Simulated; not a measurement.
# (10,0) C nanotube: bands under strain

What gap, if any, does the (10,0) C nanotube have, and how does it change under strain?

Main program and level: unnamed code; DFT PBE, plane waves, PAW; relaxation of a wire's period, in the first sound run; inputs show where later runs differ.

## (1) Starting point

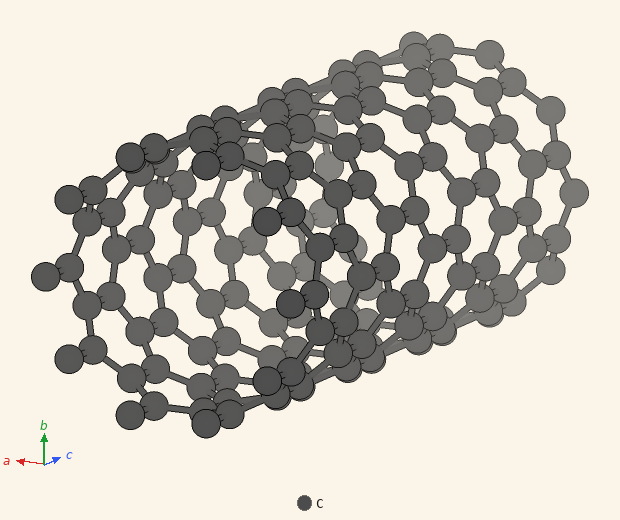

The starting structure, seen at a slant to the c axis (carbon dark grey). 1×1×4 cells are drawn. Some periodic images of atoms are drawn too.

The cell holds 40 atoms: 40 C. Its edges and angles: a = 14.629 Å, b = 14.629 Å, c = 4.260 Å, α = 90.0°, β = 90.0°, γ = 90.0°. Vacuum lies along a and b. The structure's axis is c.

## (2) The relaxed wire

Band widths follow the bond lengths, so the wire is relaxed first. The atoms and the third cell vector are free; the box across stays fixed as vacuum. A Fermi-Dirac smearing is set since the result may be a metal. The pressure printed is a third of the stress's trace over the whole box, vacuum included; only the stress along the axis is relaxed.

The input, input.yaml:

```yaml
crystal:
  lattice:
    - [14.629, 0.0, 0.0]
    - [0.0, 14.629, 0.0]
    - [0.0, 0.0, 4.26]
  atoms:
    - { symbol: C, position: [0.232415066, 0.499995568, 0.0] }
    - { symbol: C, position: [0.283518394, 0.65727544, 0.0] }
    - { symbol: C, position: [0.283518394, 0.342715695, 0.0] }
    - { symbol: C, position: [0.417308645, 0.754479747, 0.0] }
    - { symbol: C, position: [0.417308645, 0.245511388, 0.0] }
    - { symbol: C, position: [0.58268249, 0.754479747, 0.0] }
    - { symbol: C, position: [0.58268249, 0.245511388, 0.0] }
    - { symbol: C, position: [0.716472741, 0.65727544, 0.0] }
    - { symbol: C, position: [0.716472741, 0.342715695, 0.0] }
    - { symbol: C, position: [0.767576069, 0.499995568, 0.0] }
    - { symbol: C, position: [0.232415066, 0.499995568, 0.333333333] }
    - { symbol: C, position: [0.283518394, 0.65727544, 0.333333333] }
    - { symbol: C, position: [0.283518394, 0.342715695, 0.333333333] }
    - { symbol: C, position: [0.417308645, 0.754479747, 0.333333333] }
    - { symbol: C, position: [0.417308645, 0.245511388, 0.333333333] }
    - { symbol: C, position: [0.58268249, 0.754479747, 0.333333333] }
    - { symbol: C, position: [0.58268249, 0.245511388, 0.333333333] }
    - { symbol: C, position: [0.716472741, 0.65727544, 0.333333333] }
    - { symbol: C, position: [0.716472741, 0.342715695, 0.333333333] }
    - { symbol: C, position: [0.767576069, 0.499995568, 0.333333333] }
    - { symbol: C, position: [0.245511388, 0.58268249, 0.5] }
    - { symbol: C, position: [0.245511388, 0.417308645, 0.5] }
    - { symbol: C, position: [0.342715695, 0.716472741, 0.5] }
    - { symbol: C, position: [0.342715695, 0.283518394, 0.5] }
    - { symbol: C, position: [0.499995568, 0.767576069, 0.5] }
    - { symbol: C, position: [0.499995568, 0.232415066, 0.5] }
    - { symbol: C, position: [0.65727544, 0.716472741, 0.5] }
    - { symbol: C, position: [0.65727544, 0.283518394, 0.5] }
    - { symbol: C, position: [0.754479747, 0.58268249, 0.5] }
    - { symbol: C, position: [0.754479747, 0.417308645, 0.5] }
    - { symbol: C, position: [0.245511388, 0.58268249, 0.833333333] }
    - { symbol: C, position: [0.245511388, 0.417308645, 0.833333333] }
    - { symbol: C, position: [0.342715695, 0.716472741, 0.833333333] }
    - { symbol: C, position: [0.342715695, 0.283518394, 0.833333333] }
    - { symbol: C, position: [0.499995568, 0.767576069, 0.833333333] }
    - { symbol: C, position: [0.499995568, 0.232415066, 0.833333333] }
    - { symbol: C, position: [0.65727544, 0.716472741, 0.833333333] }
    - { symbol: C, position: [0.65727544, 0.283518394, 0.833333333] }
    - { symbol: C, position: [0.754479747, 0.58268249, 0.833333333] }
    - { symbol: C, position: [0.754479747, 0.417308645, 0.833333333] }
kpoints:
  mp_grid: { grid: [1, 1, 19] }
scf:
  occupations: { method: fermi_dirac, width: 0.05 }
hamiltonian:
  xc: pbe
relax:
  cell: { fix: [a, b, alpha, beta, gamma] }
  max_steps: 45
  f_tol: 0.03
```

Started as:

```bash
$ dft run input.yaml --threads 4 --pin off --max-ram 16384MiB --backend cpu --events-out ev --progress --plain --runs-dir out
```

Numbers of over 12 decimals in the logs are rounded to 6 here.

Output:

```text
Engine: dft, aarch64-unknown-linux-gnu
Pseudopotentials: kind: paw
Pseudopotential: C, paw, valence charge 4, recommended cutoff 420 eV (normal), C.paw
Functional definition: PBE
  parameter kappa = 0.804
  parameter beta = 0.066725
  exchange = pbe_x(kappa = kappa, mu = beta*pi^2/3)
  correlation = pbe_c(beta = beta)
Crystal: 40 atoms, lattice volume = 911.673 Å³
Basis set: ecut = 420 eV, 17859 PW (Γ), exchange–correlation on 200×200×60 points (8 copies of the dense FFT grid, shifted against one another)
Bands: 120, of which v1, the nominal top of the filled ones, is band 80 counted from 1 (79 counted from 0)
Symmetry: 16 space group operations
Space group: P42/mmc (ITA 131), of the structure as read, at distance tolerance 9.7e-5 Å
k-points: 10 of 19
Non-local potential: C, projectors of the file, l = 0: 2, l = 1: 2, l = 2: 1
PAW form: soft (Blöchl's): semilocal exchange-correlation on the pseudo side does not see the compensation charge
PAW one-centre angular grid: C, 110 points (default); XC on 64 Gauss nodes
Initial density: superposition of atomic densities (neutral atoms: chi_scale 0, normalization atom), corrected by the library's trained network
Initial wavefunctions: pseudopotential atomic-orbital guess
Functional: x = pbe(κ = 0.804, μ = 0.219515), c = pbe(β = 0.066725)
SCF iter   1: F=—  HF=-10032.445977 eV  |F-HF|=—  |Δ(HF+E_count)|=         —  Δρ=2.64e-3  dr2=6.81e-2  ethr=1.77e-3  ⟨swp⟩=12.8  Hψ=8253  notcnv=0  defer=175
preconditioner: auto → Resta (q_TF=auto, 2.041 Å⁻¹)  ε∞=2.2  [insulator: Δε(μ)=0.907 eV  Ē_g=14.351 eV  σ=0.050 eV  W_gap=1.00  n_scr=142 (ndim 8)  ℏωp=15.6 eV  f_vac=0.583  D(μ)=0.00/eV (n_scr^D=0)  ε∞_Penn≈2.2  vacuum switching on, ρ_ref=1.5e-2 e/Å³]
SCF iter   2: F=—  HF=-10032.462216 eV  |F-HF|=—  |Δ(HF+E_count)|=   1.62e-2  Δρ=1.35e-3  dr2=1.08e-2  ethr=4.26e-5  ⟨swp⟩=2.1  Hψ=1868  notcnv=0  defer=272
SCF iter   3: F=—  HF=-10032.469378 eV  |F-HF|=—  |Δ(HF+E_count)|=   7.16e-3  Δρ=3.87e-4  dr2=1.04e-3  ethr=6.73e-6  ⟨swp⟩=2.4  Hψ=1345  notcnv=0  defer=272
SCF iter   4: F=—  HF=-10032.473013 eV  |F-HF|=—  |Δ(HF+E_count)|=   3.64e-3  Δρ=6.64e-5  dr2=2.82e-5  ethr=6.51e-7  ⟨swp⟩=2.7  Hψ=1741  notcnv=0  defer=272
SCF iter   5: F=—  HF=-10032.471975 eV  |F-HF|=—  |Δ(HF+E_count)|=   1.04e-3  Δρ=2.53e-5  dr2=1.02e-5  ethr=1.76e-8  ⟨swp⟩=2.0  Hψ=1789  notcnv=0  defer=279
SCF iter   6: F=—  HF=-10032.471972 eV  |F-HF|=—  |Δ(HF+E_count)|=   2.67e-6  Δρ=8.43e-6  dr2=5.72e-7  ethr=6.38e-9  ⟨swp⟩=2.0  Hψ=1488  notcnv=0  defer=279
SCF iter   7: F=-10032.471972 eV  HF=-10032.471972 eV  |F-HF|=1.27e-7  |Δ(HF+E_count)|=   2.94e-7  Δρ=2.28e-6  dr2=3.24e-8  ethr=6.25e-11  ⟨swp⟩=5.0  Hψ=4057  notcnv=0
SCF 1 converged in 7 iterations: F = -10032.471972 eV  dr2 = 3.24e-8
  greatest PAW one-centre occupation: 0.675 electrons in one spin orbital (limit 2), on the C atom at site 35 (counted from 0), in its partial waves of l = 0
relax step   1: F+E_penalty+E_count = -10032.47197201 eV  Δ(F+E_penalty+E_count) = +0.000e0 eV  max|allowed force component| = 2.160e-1 eV/Å  Δτ_max = 0.0000 Å  P = +2.199 GPa  Ω = 911.673 Å³  fix = [a, b, alpha, beta, gamma]  reactions: a +2.384, b +2.384 GPa  (7 SCF iters, dr2 threshold 1.00e-7 eV, accepted)
Crystal: 40 atoms, lattice volume = 913.088 Å³
Basis set: ecut = 420 eV, 17891 PW (Γ), exchange–correlation on 200×200×60 points (8 copies of the dense FFT grid, shifted against one another)
Initial density: handed on by an earlier stage of this run
Initial wavefunctions: those handed on with the density
iter 1 solved again at ethr=2.63e-4 eV; its pass at ethr=3.10e-3 eV (dr2=4.22e-1 eV) is discarded
SCF iter   1: F=—  HF=-10032.739203 eV  |F-HF|=—  |Δ(HF+E_count)|=         —  Δρ=7.23e-3  dr2=4.14e-1  ethr=2.63e-4  ⟨swp⟩=6.4  Hψ=5363  notcnv=0  defer=6
preconditioner: auto → Resta (q_TF=auto, 2.041 Å⁻¹)  ε∞=2.2  [insulator: Δε(μ)=0.817 eV  Ē_g=14.155 eV  σ=0.050 eV  W_gap=1.00  n_scr=142 (ndim 8)  ℏωp=15.5 eV  f_vac=0.581  D(μ)=0.00/eV (n_scr^D=0)  ε∞_Penn≈2.2  vacuum switching on, ρ_ref=1.5e-2 e/Å³]
SCF iter   2: F=—  HF=-10032.624102 eV  |F-HF|=—  |Δ(HF+E_count)|=   1.15e-1  Δρ=2.73e-3  dr2=2.99e-2  ethr=2.59e-4  ⟨swp⟩=4.3  Hψ=2289  notcnv=0  defer=18
SCF iter   3: F=—  HF=-10032.617962 eV  |F-HF|=—  |Δ(HF+E_count)|=   6.14e-3  Δρ=9.13e-4  dr2=4.25e-3  ethr=1.87e-5  ⟨swp⟩=2.5  Hψ=1701  notcnv=0  defer=19
SCF iter   4: F=—  HF=-10032.617118 eV  |F-HF|=—  |Δ(HF+E_count)|=   8.45e-4  Δρ=5.89e-5  dr2=2.74e-5  ethr=2.66e-6  ⟨swp⟩=2.2  Hψ=1619  notcnv=0  defer=20
SCF iter   5: F=—  HF=-10032.616434 eV  |F-HF|=—  |Δ(HF+E_count)|=   6.83e-4  Δρ=9.44e-6  dr2=7.36e-7  ethr=2.50e-9  ⟨swp⟩=5.0  Hψ=4261  notcnv=0
SCF iter   6: F=-10032.616434 eV  HF=-10032.616434 eV  |F-HF|=1.66e-7  |Δ(HF+E_count)|=   3.40e-9  Δρ=3.92e-6  dr2=2.00e-7  ethr=4.60e-10  ⟨swp⟩=2.0  Hψ=3752  notcnv=0
SCF 2 converged in 6 iterations: F = -10032.616434 eV  dr2 = 2.00e-7
  greatest PAW one-centre occupation: 0.672 electrons in one spin orbital (limit 2), on the C atom at site 35 (counted from 0), in its partial waves of l = 0
relax step   2: F+E_penalty+E_count = -10032.61643422 eV  Δ(F+E_penalty+E_count) = -1.445e-1 eV  max|allowed force component| = 1.448e-1 eV/Å  Δτ_max = 0.0302 Å  P = +0.700 GPa  Ω = 913.088 Å³  energy of the carried Pulay correction = -1.844e-3 eV  fix = [a, b, alpha, beta, gamma]  reactions: a +0.722, b +0.722 GPa  (6 SCF iters, dr2 threshold 4.00e-6 eV, accepted)
Crystal: 40 atoms, lattice volume = 914.286 Å³
iter 1 solved again at ethr=3.98e-5 eV; its pass at ethr=3.10e-3 eV (dr2=6.37e-2 eV) is discarded
SCF iter   1: F=—  HF=-10032.654146 eV  |F-HF|=—  |Δ(HF+E_count)|=         —  Δρ=2.90e-3  dr2=6.76e-2  ethr=3.98e-5  ⟨swp⟩=3.9  Hψ=4506  notcnv=0  defer=1
preconditioner: auto → Resta (q_TF=auto, 2.040 Å⁻¹)  ε∞=2.2  [insulator: Δε(μ)=0.773 eV  Ē_g=14.151 eV  σ=0.050 eV  W_gap=1.00  n_scr=142 (ndim 8)  ℏωp=15.5 eV  f_vac=0.579  D(μ)=0.00/eV (n_scr^D=0)  ε∞_Penn≈2.2  vacuum switching on, ρ_ref=1.5e-2 e/Å³]
SCF iter   2: F=—  HF=-10032.634964 eV  |F-HF|=—  |Δ(HF+E_count)|=   1.92e-2  Δρ=1.10e-3  dr2=5.05e-3  ethr=3.98e-5  ⟨swp⟩=2.3  Hψ=1996  notcnv=0  defer=5
SCF iter   3: F=—  HF=-10032.633847 eV  |F-HF|=—  |Δ(HF+E_count)|=   1.12e-3  Δρ=3.56e-4  dr2=6.60e-4  ethr=3.16e-6  ⟨swp⟩=3.0  Hψ=1891  notcnv=0  defer=4
SCF iter   4: F=—  HF=-10032.633189 eV  |F-HF|=—  |Δ(HF+E_count)|=   6.57e-4  Δρ=2.28e-5  dr2=4.99e-6  ethr=4.12e-7  ⟨swp⟩=2.1  Hψ=1579  notcnv=0  defer=4
[...]
SCF iter   2: F=—  HF=-10032.636647 eV  |F-HF|=—  |Δ(HF+E_count)|=   5.07e-4  Δρ=6.50e-6  dr2=4.81e-8  ethr=1.34e-10  ⟨swp⟩=3.4  Hψ=3009  notcnv=0  defer=15
SCF iter   3: F=—  HF=-10032.636660 eV  |F-HF|=—  |Δ(HF+E_count)|=   1.32e-5  Δρ=1.19e-6  dr2=8.60e-9  ethr=3.01e-11  ⟨swp⟩=3.0  Hψ=2110  notcnv=0  defer=15
SCF iter   4: F=—  HF=-10032.636661 eV  |F-HF|=—  |Δ(HF+E_count)|=   8.49e-7  Δρ=2.56e-7  dr2=5.22e-10  ethr=5.38e-12  ⟨swp⟩=2.3  Hψ=1541  notcnv=0  defer=15
SCF iter   5: F=-10032.636661 eV  HF=-10032.636661 eV  |F-HF|=3.53e-9  |Δ(HF+E_count)|=   3.41e-9  Δρ=1.03e-7  dr2=3.89e-11  ethr=1.00e-12  ⟨swp⟩=4.0  Hψ=3551  notcnv=0
SCF 5 converged in 5 iterations: F = -10032.636661 eV  dr2 = 3.89e-11
relax step   5: F+E_penalty+E_count = -10032.63666061 eV  Δ(F+E_penalty+E_count) = -3.014e-3 eV  max|allowed force component| = 9.809e-4 eV/Å  Δτ_max = 0.0000 Å  P = -0.002 GPa  Ω = 914.321 Å³  fix = [a, b, alpha, beta, gamma]  reactions: a -0.001, b -0.001 GPa  stress off target by 4.36e-3 GPa on what of the cell is left free  SCF on the basis re-selected at this cell (its energy is not comparable with the rows above)  (5 SCF iters)
basis re-selected at this cell: Δ(F+E_penalty+E_count) = -3.014e-3 eV, ΔP = +0.007 GPa vs the last step (what re-selecting the basis moved, of the pressure what is left beyond the Pulay correction that the steps carried, after the strain that the cell walked since its last selection, with what the two solves' SCF thresholds leave and, on support functions, any second-order correction that the steps lacked; it is no m [...]
SCF converged after 5 iterations
Free energy (F): -10032.636661 eV
Harris-Foulkes:  -10032.636661 eV  (|F-HF|=3.53e-9)
Internal energy: -10032.636569 eV  (E = F + TS)
E sigma→0 (E₀):  -10032.636615 eV
Entropy (-TS):   -0.000092 eV (-0.002 meV/atom)
Fermi energy:    0.097168 eV
--- Per-component energies (eV) ---
  E_band       = -1453.597899
  E_kinetic    = 3628.922767
  E_local      = -31920.110480  (includes V_loc(G=0)·N_el)
  E_nonlocal   = 1090.455710
  E_hartree    = 14195.274555
  E_xc         = -1916.452526
  E_vxc        = -2372.345005  (∫ρ·V_xc dr)
  E_paw        = -3972.895118  (= ΣΔE_a)
  E_vpaw       = -271.070497  (= ΣTr[D̂ρ^β])
  E_aug_tail   = 0.000299  (compensation charges beyond the density's cutoff)
  E_ewald      = 8862.168225
  E_smearing   = -0.000092  (= −TS)
  E_closure    = 0.000000  (closes the sum)
  Σ components = -10032.636661   (vs F -10032.636661, Δ=0.00e0)
--- Forces (eV/Å), atoms counted from 1 ---
  atom   1  C     -0.00006862     0.00000000    -0.00082627
  atom   2  C      0.00001869     0.00016388    -0.00089809
  atom   3  C      0.00001869    -0.00016388    -0.00089809
  atom   4  C     -0.00005911     0.00003666    -0.00098086
  atom   5  C     -0.00005911    -0.00003666    -0.00098086
  atom   6  C      0.00005911     0.00003666    -0.00098086
  atom   7  C      0.00005911    -0.00003666    -0.00098086
  atom   8  C     -0.00001869     0.00016388    -0.00089809
  atom   9  C     -0.00001869    -0.00016388    -0.00089809
  atom  10  C      0.00006862    -0.00000000    -0.00082627
  atom  11  C     -0.00006862     0.00000000     0.00082627
  atom  12  C      0.00001869     0.00016388     0.00089809
  atom  13  C      0.00001869    -0.00016388     0.00089809
  atom  14  C     -0.00005911     0.00003666     0.00098086
  atom  15  C     -0.00005911    -0.00003666     0.00098086
  atom  16  C      0.00005911     0.00003666     0.00098086
  atom  17  C      0.00005911    -0.00003666     0.00098086
  atom  18  C     -0.00001869     0.00016388     0.00089809
  atom  19  C     -0.00001869    -0.00016388     0.00089809
  atom  20  C      0.00006862    -0.00000000     0.00082627
  atom  21  C     -0.00003666     0.00005911    -0.00098086
  atom  22  C     -0.00003666    -0.00005911    -0.00098086
  atom  23  C     -0.00016388    -0.00001869    -0.00089809
  atom  24  C     -0.00016388     0.00001869    -0.00089809
  atom  25  C      0.00000000     0.00006862    -0.00082627
  atom  26  C      0.00000000    -0.00006862    -0.00082627
  atom  27  C      0.00016388    -0.00001869    -0.00089809
  atom  28  C      0.00016388     0.00001869    -0.00089809
  atom  29  C      0.00003666     0.00005911    -0.00098086
  atom  30  C      0.00003666    -0.00005911    -0.00098086
  atom  31  C     -0.00003666     0.00005911     0.00098086
  atom  32  C     -0.00003666    -0.00005911     0.00098086
  atom  33  C     -0.00016388    -0.00001869     0.00089809
  atom  34  C     -0.00016388     0.00001869     0.00089809
  atom  35  C      0.00000000     0.00006862     0.00082627
  atom  36  C      0.00000000    -0.00006862     0.00082627
  atom  37  C      0.00016388    -0.00001869     0.00089809
  atom  38  C      0.00016388     0.00001869     0.00089809
  atom  39  C      0.00003666     0.00005911     0.00098086
  atom  40  C      0.00003666    -0.00005911     0.00098086
  max |Σ_I F_I| component: 1.52e-18 eV/Å
--- Stress (GPa, compression-positive) ---
       -0.000523       0.000000       0.000000
        0.000000      -0.000523       0.000000
        0.000000       0.000000      -0.004358
  P = ⅓ Tr σ = -0.0018 GPa (-0.018 kbar)
--- Relaxed structure (4 steps of the walk, 4 accepted, 1 SCFs on fresh bases) ---
  F+E_penalty+E_count = -10032.63666061 eV   max|allowed force component| = 9.809e-4 eV/Å   (the final SCF, on the basis selected at the relaxed cell)
  cell:  # Å, volume = 914.3207 Å³
    - [14.629, 0.0, 0.0]
    - [0.0, 14.629, 0.0]
    - [0.0, 0.0, 4.272374]
  atoms:
    - { symbol: C, position: [0.229515, 0.5, 0.000245592] }
    - { symbol: C, position: [0.281175, 0.658985, 0.000246588] }
    - { symbol: C, position: [0.281175, 0.341015, 0.000246588] }
    - { symbol: C, position: [0.416416, 0.757246, 0.000248994] }
    - { symbol: C, position: [0.416416, 0.242754, 0.000248994] }
    - { symbol: C, position: [0.583584, 0.757246, 0.000248994] }
    - { symbol: C, position: [0.583584, 0.242754, 0.000248994] }
    - { symbol: C, position: [0.718825, 0.658985, 0.000246588] }
    - { symbol: C, position: [0.718825, 0.341015, 0.000246588] }
    - { symbol: C, position: [0.770485, 0.5, 0.000245592] }
    - { symbol: C, position: [0.229515, 0.5, 0.333088] }
    - { symbol: C, position: [0.281175, 0.658985, 0.333087] }
    - { symbol: C, position: [0.281175, 0.341015, 0.333087] }
    - { symbol: C, position: [0.416416, 0.757246, 0.333084] }
    - { symbol: C, position: [0.416416, 0.242754, 0.333084] }
    - { symbol: C, position: [0.583584, 0.757246, 0.333084] }
    - { symbol: C, position: [0.583584, 0.242754, 0.333084] }
    - { symbol: C, position: [0.718825, 0.658985, 0.333087] }
    - { symbol: C, position: [0.718825, 0.341015, 0.333087] }
    - { symbol: C, position: [0.770485, 0.5, 0.333088] }
    - { symbol: C, position: [0.242754, 0.583584, 0.500249] }
    - { symbol: C, position: [0.242754, 0.416416, 0.500249] }
    - { symbol: C, position: [0.341015, 0.718825, 0.500247] }
    - { symbol: C, position: [0.341015, 0.281175, 0.500247] }
    - { symbol: C, position: [0.5, 0.770485, 0.500246] }
    - { symbol: C, position: [0.5, 0.229515, 0.500246] }
    - { symbol: C, position: [0.658985, 0.718825, 0.500247] }
    - { symbol: C, position: [0.658985, 0.281175, 0.500247] }
    - { symbol: C, position: [0.757246, 0.583584, 0.500249] }
    - { symbol: C, position: [0.757246, 0.416416, 0.500249] }
    - { symbol: C, position: [0.242754, 0.583584, 0.833084] }
    - { symbol: C, position: [0.242754, 0.416416, 0.833084] }
    - { symbol: C, position: [0.341015, 0.718825, 0.833087] }
    - { symbol: C, position: [0.341015, 0.281175, 0.833087] }
    - { symbol: C, position: [0.5, 0.770485, 0.833088] }
    - { symbol: C, position: [0.5, 0.229515, 0.833088] }
    - { symbol: C, position: [0.658985, 0.718825, 0.833087] }
    - { symbol: C, position: [0.658985, 0.281175, 0.833087] }
    - { symbol: C, position: [0.757246, 0.583584, 0.833084] }
    - { symbol: C, position: [0.757246, 0.416416, 0.833084] }
```

The job ended after 94 s (4 threads of Arm Neoverse V2, shared host; peak memory 3 GiB; 6.2 min of CPU time).

Relaxation path:

| step | energy less that of the first step (eV) | largest force component (eV/Å) | pressure (GPa) | volume (Å³) |
| --- | --- | --- | --- | --- |
| 1 | 0.0000 | 0.2160 | 2.20 | 911.67 |
| 2 | -0.1445 | 0.1448 | 0.70 | 913.09 |
| 3 | -0.1612 | 0.0515 | 0.01 | 914.29 |
| 4 | -0.1617 | 0.0007 | -0.01 | 914.32 |
| 5* | -0.1647 | 0.0010 | 0.00 | 914.32 |

Relaxation steps marked * repeat the geometry before them on a plane-wave basis chosen anew for their cell, so energy and pressure can jump there.

Forces are held to the 16 operations that the run works with; a distortion that breaks them can't arise in this run.

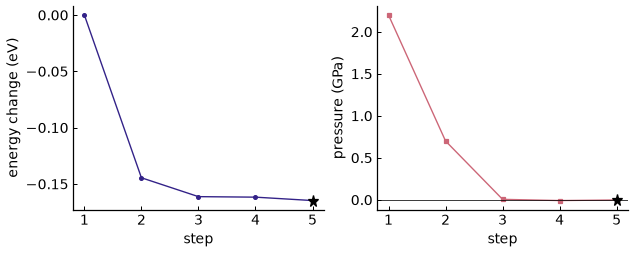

Energy and pressure along the relaxation. Stars mark steps on a basis chosen anew.

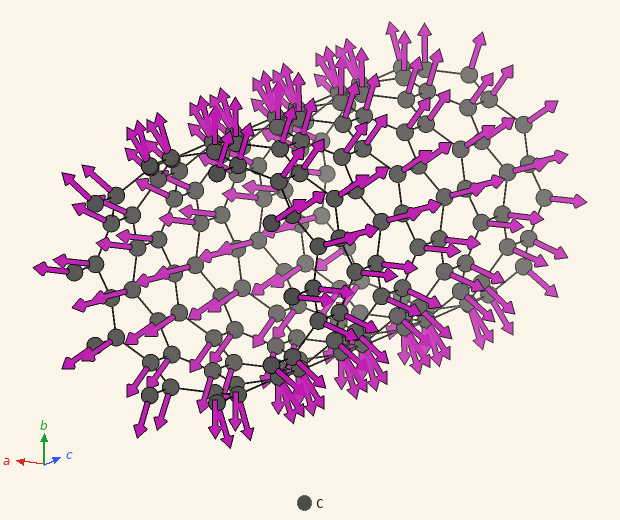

Displacements in the relaxation, exaggerated, measured against the changing cell; the longest in the cell stands for 0.04 Å. 1×1×4 cells are drawn. Some periodic images of atoms are drawn too.

| cell as run | before | after | change |
| --- | --- | --- | --- |
| c (Å) | 4.260 | 4.272 | +0.3 % |

The atoms that moved most (Å, along periodic axes as changes of fractional coordinates times the final cell, across vacuum about the mean position):

| atom | dx | dy | dz | length |
| --- | --- | --- | --- | --- |
| C25 | 0.000 | 0.042 | 0.001 | 0.043 |
| C20 | 0.042 | 0.000 | -0.001 | 0.043 |
| C35 | 0.000 | 0.042 | -0.001 | 0.043 |
| C10 | 0.042 | 0.000 | 0.001 | 0.043 |
| C26 | 0.000 | -0.042 | 0.001 | 0.043 |
| C36 | 0.000 | -0.042 | -0.001 | 0.043 |
| C11 | -0.042 | 0.000 | -0.001 | 0.043 |
| C1 | -0.042 | 0.000 | 0.001 | 0.043 |

Numbers from this step:

```yaml
cell_length_along_the_wire: 4.272 Å
```

The cell's length comes to 4.272 Å with spin left out.

(Part 1 of 3 ends here.)

[Logs are printed without paths, hosts, clocks, repeated set-up lines and the standing remarks that a program may print on its own settings, such as how far it seeks lower states.]

[Hosts, paths, dates, database ids (printed as entryN), source tags and the programs' standing remarks are cut or masked in the printed files.]
